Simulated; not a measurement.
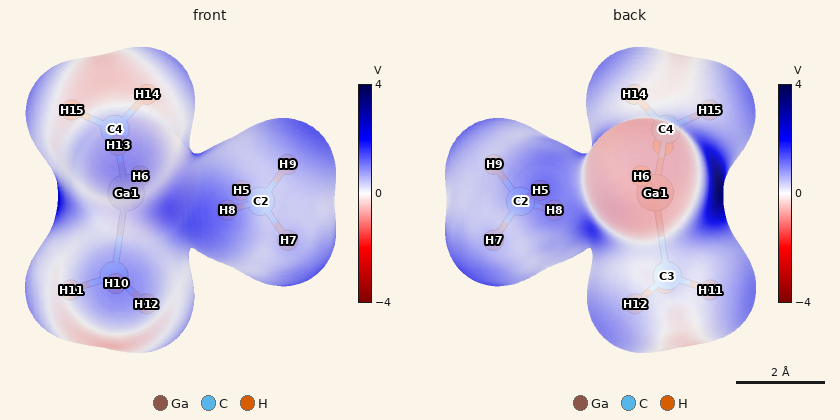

Figure 1: C2H7Ga···CH4. The molecular electrostatic potential painted on the density surface at 0.004 e/bohr³, seen from the front and from behind; red is negative and blue positive.

The product side of a reaction path; geometry: PBE0-D4/def2-TZVP.

These are results of an electronic-structure code, RKS PBE0-D4/def2-TZVPP, not measurements.

The calculation's input:

```
crystal:
  periodic: [false, false, false]
  atoms:
    - {symbol: Ga, position_ang: [0.178321, -0.840268, 0.721240]}
    - {symbol: C, position_ang: [-0.142090, 2.182334, -0.117220]}
    - {symbol: C, position_ang: [-1.661100, -1.245603, 0.136315]}
    - {symbol: C, position_ang: [1.725610, -1.052785, -0.483075]}
    - {symbol: H, position_ang: [0.062078, 1.788962, 0.881993]}
    - {symbol: H, position_ang: [0.431098, -0.445133, 2.230976]}
    - {symbol: H, position_ang: [-1.070818, 2.750236, -0.084455]}
    - {symbol: H, position_ang: [-0.243534, 1.380373, -0.850104]}
    - {symbol: H, position_ang: [0.683166, 2.828730, -0.412509]}
    - {symbol: H, position_ang: [-1.758474, -1.254283, -0.950793]}
    - {symbol: H, position_ang: [-1.949720, -2.234868, 0.506061]}
    - {symbol: H, position_ang: [-2.374269, -0.529502, 0.550342]}
    - {symbol: H, position_ang: [1.435253, -1.046317, -1.535271]}
    - {symbol: H, position_ang: [2.469471, -0.271037, -0.315446]}
    - {symbol: H, position_ang: [2.215009, -2.010539, -0.278056]}
basis:
  gaussian: {orbitals: def2-TZVPP}
hamiltonian: {xc: pbe0, dispersion: d4}
output: {orbitals: {seedname: orbitals}}
```

Run with:

```sh
dft run in.yaml --threads 8 --pin off --events-out ev --progress --plain --max-ram 19148MiB
```

Describe the electrostatic potential map.

The most negative region (about −0.6 V) lies over H6, the most positive (about +3.4 V) over Ga1.

Cost: the PBE0-D4/def2-TZVPP run behind this (15 atoms in its input) took 5.5 s of wall time on 8 threads of Intel Xeon at 2.5 GHz. The host was shared, and the program was a development build.
